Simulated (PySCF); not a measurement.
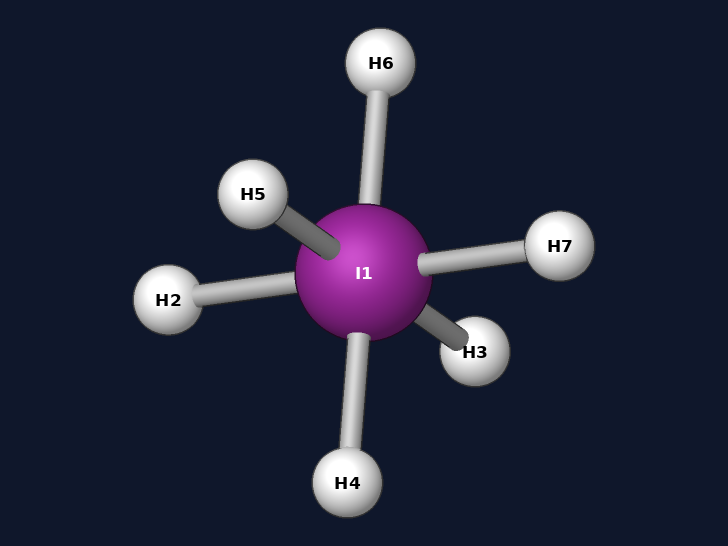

The questions are on atomic polar tensor charges. Charge −1, singlet. Computed geometry: PBE0/def2-TZVPD with core potentials optimisation. Level of theory: RKS-based PBE0, I def2-TZVPD with ECP28, H def2-TZVPD; scalar-relativistic core potentials; density fitting (PySCF 2.14.0).

List the atomic polar tensor charges.

| atom | value (e) |
| --- | --- |
| I1 | 1.83 |
| H2 | −0.47 |
| H3 | −0.47 |
| H4 | −0.47 |
| H5 | −0.47 |
| H6 | −0.47 |
| H7 | −0.47 |

Timing: the PySCF run behind this (7 atoms in its input) needed 45 s (wall time) on 4 threads (processor not recorded).
